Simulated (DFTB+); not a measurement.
# C$_{4}$H$_{9}$Ga: geometry relaxation (part 1 of 3)

- system: C$_{4}$H$_{9}$Ga
- method: GFN1-xTB, R-SCC, dispersion built in (DFTB+ 25.1)

The geometry comes from this level: GFN2-xTB.

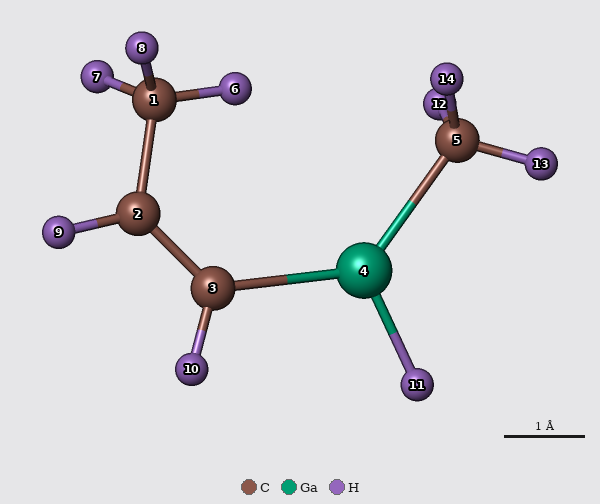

The starting structure (ball-and-stick view, seen at a tilt; atoms are numbered from 1 in the order of the input). Sticks mark near contacts.

## Input file (dftb_in.hsd)
```
# GFN1-XTB geometry optimisation
Geometry {
  TypeNames {
    "C" "Ga" "H"
  }
  TypesAndCoordinates [Angstrom] {
    1 -0.944780 1.589430 0.331700
    1 0.028310 1.249160 1.411200
    1 0.763410 0.140480 1.424300
    2 0.783920 -1.338740 0.050140
    1 0.063420 -1.483940 -1.850790
    3 -0.966980 0.791610 -0.413560
    3 -1.943170 1.718580 0.750760
    3 -0.667160 2.527290 -0.149490
    3 0.096250 1.983950 2.211030
    3 1.434830 -0.010450 2.273610
    3 1.571730 -2.606760 0.623560
    3 -1.008130 -1.705990 -1.864000
    3 0.573280 -2.294340 -2.380070
    3 0.215080 -0.560270 -2.418390
  }
}

Driver = GeometryOptimisation {
  Optimiser = Rational {}
  MaxSteps = 100
  Convergence {
    GradElem = 0.001
  }
  AppendGeometries = Yes
}

Hamiltonian = xTB {
  Method = "GFN1-xTB"
  Charge = 0
}

Analysis {
  PrintForces = Yes
}

Options {
  WriteResultsTag = Yes
}

ParserOptions {
  ParserVersion = 14
}
```

Machine: 1 thread of Intel Xeon @ 2.90GHz (Ice Lake), 192 GiB of memory available, shared host.

Launch command:
```bash
dftb+ > output.log
```

## What the program printed
```
|  DFTB+ development version (commit: a23bfb2)

Reading input file 'dftb_in.hsd'
Parser version: 14

--------------------------------------------------------------------------------

Processed input in HSD format written to 'dftb_pin.hsd'

Starting initialization...
--------------------------------------------------------------------------------
OpenMP threads:              1
Chosen random seed:          1567707142
Current stacksize:           unlimited
Mode:                        Geometry optimisation relaxation
Self consistent charges:     Yes
SCC-tolerance:                 0.100000E-04
Max. scc iterations:                    100
Shell resolved Hubbard:      Yes
Spin polarisation:           No
Nr. of up electrons:            14.000000
Nr. of down electrons:          14.000000
Periodic boundaries:         No
Electronic solver:           Relatively robust
Mixer:                       Broyden mixer
Mixing parameter:                  0.200000
Nr. of chrg. vec. in memory:            100
Max. SCC-cycles:                        100
Max. nr. of geometry steps:             100
tblite library version:      0.3.0
-> parametrization:          GFN1-xTB
-> repulsion:                Yes
-> dispersion:               Yes
-> halogen bonding:          Yes
-> electrostatics:           Yes
   -> isotropic:             Yes
   -> anisotropic:           No
   -> third-order:           Yes
Electronic temperature:              0.950045E-03 H      0.258520E-01 eV
Initial charges:             Set automatically (system chrg:   0.000E+00)
Included shells:             C:  s, p
                            Ga:  s, p, d
                             H:  s, s2
Extra options:
                             Mulliken analysis
                             Force calculation
Force type                   original

--------------------------------------------------------------------------------

***  Geometry step: 0

 iSCC Total electronic   Diff electronic      SCC error
    1   -0.14759789E+02    0.00000000E+00    0.12867241E+01
    2   -0.14768116E+02   -0.14759789E+02    0.99505860E+00
    3   -0.14766906E+02   -0.83270397E-02    0.17915736E+00
    4   -0.14772613E+02    0.12097154E-02    0.67068251E-01
    5   -0.14773386E+02   -0.57068395E-02    0.22925038E-01
    6   -0.14773428E+02   -0.77293719E-03    0.36469693E-02
    7   -0.14773429E+02   -0.41489640E-04    0.20167554E-02
    8   -0.14773430E+02   -0.19632767E-05    0.67648242E-03
    9   -0.14773430E+02   -0.55488643E-06    0.23057318E-03
   10   -0.14773430E+02   -0.32592643E-07    0.90403096E-04
   11   -0.14773430E+02   -0.19314488E-08    0.18871593E-04
   12   -0.14773430E+02   -0.10931558E-08    0.91315226E-05

Total Energy:                      -14.5673834278 H         -396.3987 eV
Extrapolated to 0K:                -14.5673834278 H         -396.3987 eV
Total Mermin free energy:          -14.5673834278 H         -396.3987 eV
Force related energy:              -14.5673834278 H         -396.3987 eV

total energy  -1.4567383E+01 H       energy change -1.4567383E+01 H
gradient norm  1.8630915E-02 H/a0    max. gradient  8.0551082E-03 H/a0
step length    0.0000000E+00 a0      max. step      0.0000000E+00 a0

--------------------------------------------------------------------------------

***  Geometry step: 1

 iSCC Total electronic   Diff electronic      SCC error
    1   -0.14771874E+02    0.00000000E+00    0.31893633E-02
    2   -0.14771875E+02    0.15557063E-02    0.24394993E-02
    3   -0.14771875E+02   -0.76177381E-06    0.87829120E-03
    4   -0.14771875E+02   -0.28612959E-06    0.30815434E-03
    5   -0.14771875E+02   -0.45358842E-07    0.85393606E-04
    6   -0.14771875E+02   -0.94778976E-08    0.14266824E-04
    7   -0.14771875E+02   -0.68383343E-09    0.67022261E-05

Total Energy:                      -14.5676736767 H         -396.4066 eV
Extrapolated to 0K:                -14.5676736767 H         -396.4066 eV
Total Mermin free energy:          -14.5676736767 H         -396.4066 eV
Force related energy:              -14.5676736767 H         -396.4066 eV

total energy  -1.4567674E+01 H       energy change -2.9024886E-04 H
gradient norm  1.3536400E-02 H/a0    max. gradient  7.2752355E-03 H/a0
step length    1.8630915E-02 a0      max. step      8.0551082E-03 a0

--------------------------------------------------------------------------------

***  Geometry step: 2

 iSCC Total electronic   Diff electronic      SCC error
    1   -0.14769007E+02    0.00000000E+00    0.85378340E-02
    2   -0.14769015E+02    0.28685067E-02    0.58728768E-02
    3   -0.14769019E+02   -0.81013945E-05    0.24836663E-02
    4   -0.14769019E+02   -0.35191939E-05    0.97643095E-03
    5   -0.14769019E+02   -0.17993801E-06    0.29418779E-03
    6   -0.14769019E+02   -0.49768808E-07    0.45807202E-04
    7   -0.14769019E+02   -0.67386150E-08    0.20306057E-04
    8   -0.14769019E+02   -0.19061197E-09    0.27149522E-05

Total Energy:                      -14.5680809019 H         -396.4177 eV
Extrapolated to 0K:                -14.5680809019 H         -396.4177 eV
Total Mermin free energy:          -14.5680809019 H         -396.4177 eV
Force related energy:              -14.5680809019 H         -396.4177 eV

total energy  -1.4568081E+01 H       energy change -4.0722525E-04 H
gradient norm  9.1672609E-03 H/a0    max. gradient  3.5848666E-03 H/a0
step length    5.3571819E-02 a0      max. step      2.7808796E-02 a0

--------------------------------------------------------------------------------

***  Geometry step: 3

 iSCC Total electronic   Diff electronic      SCC error
    1   -0.14768965E+02    0.00000000E+00    0.25363567E-02
    2   -0.14768966E+02    0.53308349E-04    0.16090744E-02
    3   -0.14768967E+02   -0.76284548E-06    0.59254065E-03
    4   -0.14768967E+02   -0.33307808E-06    0.21703427E-03
    5   -0.14768967E+02   -0.97269268E-08    0.20562224E-04
    6   -0.14768967E+02   -0.85343110E-09    0.54756443E-05

Total Energy:                      -14.5681648745 H         -396.4199 eV
Extrapolated to 0K:                -14.5681648745 H         -396.4199 eV
Total Mermin free energy:          -14.5681648745 H         -396.4199 eV
Force related energy:              -14.5681648745 H         -396.4199 eV

total energy  -1.4568165E+01 H       energy change -8.3972627E-05 H
gradient norm  7.7984367E-03 H/a0    max. gradient  3.2310209E-03 H/a0
step length    1.6451573E-02 a0      max. step      9.8332549E-03 a0

--------------------------------------------------------------------------------

***  Geometry step: 4

 iSCC Total electronic   Diff electronic      SCC error
    1   -0.14770315E+02    0.00000000E+00    0.42504258E-02
    2   -0.14770317E+02   -0.13482718E-02    0.26916315E-02
    3   -0.14770318E+02   -0.22641854E-05    0.66739564E-03
    4   -0.14770318E+02   -0.98253083E-06    0.17588398E-03
    5   -0.14770318E+02   -0.32356208E-07    0.24716568E-04
    6   -0.14770318E+02   -0.16004211E-08    0.16633131E-04
    7   -0.14770318E+02   -0.17401725E-09    0.41705108E-05

Total Energy:                      -14.5682911319 H         -396.4234 eV
Extrapolated to 0K:                -14.5682911319 H         -396.4234 eV
Total Mermin free energy:          -14.5682911319 H         -396.4234 eV
Force related energy:              -14.5682911319 H         -396.4234 eV

total energy  -1.4568291E+01 H       energy change -1.2625733E-04 H
gradient norm  6.7090524E-03 H/a0    max. gradient  4.3918632E-03 H/a0
step length    3.4013095E-02 a0      max. step      1.8808718E-02 a0

--------------------------------------------------------------------------------

***  Geometry step: 5

 iSCC Total electronic   Diff electronic      SCC error
    1   -0.14771512E+02    0.00000000E+00    0.16524056E-02
    2   -0.14771512E+02   -0.11939791E-02    0.10617481E-02
    3   -0.14771513E+02   -0.30213728E-06    0.30560607E-03
    4   -0.14771513E+02   -0.12710372E-06    0.10084588E-03
    5   -0.14771513E+02   -0.55463989E-08    0.19637670E-04
    6   -0.14771513E+02   -0.86366114E-09    0.43580233E-05

Total Energy:                      -14.5683616553 H         -396.4253 eV
Extrapolated to 0K:                -14.5683616553 H         -396.4253 eV
Total Mermin free energy:          -14.5683616553 H         -396.4253 eV
Force related energy:              -14.5683616553 H         -396.4253 eV

total energy  -1.4568362E+01 H       energy change -7.0523464E-05 H
gradient norm  7.2783169E-03 H/a0    max. gradient  4.3127818E-03 H/a0
step length    2.2468372E-02 a0      max. step      1.0411842E-02 a0

--------------------------------------------------------------------------------

***  Geometry step: 6

 iSCC Total electronic   Diff electronic      SCC error
    1   -0.14773448E+02    0.00000000E+00    0.22315875E-02
    2   -0.14773449E+02   -0.19355833E-02    0.14160190E-02
    3   -0.14773449E+02   -0.35798178E-06    0.64126544E-03
    4   -0.14773449E+02   -0.14724841E-06    0.14954788E-03
    5   -0.14773449E+02   -0.10565659E-07    0.31593812E-04
    6   -0.14773449E+02   -0.19703190E-08    0.67495624E-05

Total Energy:                      -14.5684893190 H         -396.4288 eV
Extrapolated to 0K:                -14.5684893190 H         -396.4288 eV
Total Mermin free energy:          -14.5684893190 H         -396.4288 eV
Force related energy:              -14.5684893190 H         -396.4288 eV

total energy  -1.4568489E+01 H       energy change -1.2766367E-04 H
gradient norm  8.1275433E-03 H/a0    max. gradient  3.2076315E-03 H/a0
step length    4.8085697E-02 a0      max. step      2.6604837E-02 a0

--------------------------------------------------------------------------------

***  Geometry step: 7

 iSCC Total electronic   Diff electronic      SCC error
    1   -0.14774133E+02    0.00000000E+00    0.15922380E-02
    2   -0.14774133E+02   -0.68422545E-03    0.12396936E-02
    3   -0.14774133E+02   -0.86080792E-07    0.39077815E-03
    4   -0.14774133E+02   -0.20638403E-07    0.61620616E-04
    5   -0.14774133E+02   -0.12326511E-07    0.18328809E-04
    6   -0.14774133E+02   -0.59923799E-09    0.54747170E-05

Total Energy:                      -14.5685944309 H         -396.4316 eV
Extrapolated to 0K:                -14.5685944309 H         -396.4316 eV
Total Mermin free energy:          -14.5685944309 H         -396.4316 eV
Force related energy:              -14.5685944309 H         -396.4316 eV

total energy  -1.4568594E+01 H       energy change -1.0511194E-04 H
gradient norm  7.6316087E-03 H/a0    max. gradient  2.6507114E-03 H/a0
step length    4.5940498E-02 a0      max. step      2.7898183E-02 a0

--------------------------------------------------------------------------------

***  Geometry step: 8

 iSCC Total electronic   Diff electronic      SCC error
    1   -0.14773475E+02    0.00000000E+00    0.18178050E-02
    2   -0.14773475E+02    0.65822154E-03    0.12175268E-02
    3   -0.14773475E+02   -0.25206549E-06    0.47343296E-03
    4   -0.14773475E+02   -0.68087674E-07    0.62928981E-04
    5   -0.14773475E+02   -0.20851717E-07    0.18401465E-04
    6   -0.14773475E+02   -0.66870420E-09    0.72127094E-05

Total Energy:                      -14.5686900119 H         -396.4342 eV
Extrapolated to 0K:                -14.5686900119 H         -396.4342 eV
Total Mermin free energy:          -14.5686900119 H         -396.4342 eV
Force related energy:              -14.5686900119 H         -396.4342 eV

total energy  -1.4568690E+01 H       energy change -9.5580972E-05 H
gradient norm  6.5727785E-03 H/a0    max. gradient  2.4414852E-03 H/a0
step length    4.5566368E-02 a0      max. step      2.8257186E-02 a0

--------------------------------------------------------------------------------

***  Geometry step: 9

 iSCC Total electronic   Diff electronic      SCC error
    1   -0.14771950E+02    0.00000000E+00    0.18509873E-02
    2   -0.14771950E+02    0.15255035E-02    0.13671868E-02
    3   -0.14771950E+02   -0.26875232E-06    0.50706085E-03
    4   -0.14771950E+02   -0.80705426E-07    0.70341152E-04
    5   -0.14771950E+02   -0.13891677E-07    0.19818268E-04
    6   -0.14771950E+02   -0.77722895E-09    0.79718114E-05

Total Energy:                      -14.5687629010 H         -396.4362 eV
Extrapolated to 0K:                -14.5687629010 H         -396.4362 eV
Total Mermin free energy:          -14.5687629010 H         -396.4362 eV
Force related energy:              -14.5687629010 H         -396.4362 eV

total energy  -1.4568763E+01 H       energy change -7.2889112E-05 H
gradient norm  6.1404355E-03 H/a0    max. gradient  1.8028011E-03 H/a0
step length    3.5692875E-02 a0      max. step      2.0463613E-02 a0

--------------------------------------------------------------------------------

***  Geometry step: 10
```

Cost: the DFTB+ run behind this (14 atoms in its input) took 0.52 s of wall time on one thread of Intel Xeon Platinum 8375C (Ice Lake). The machine was shared with other jobs.
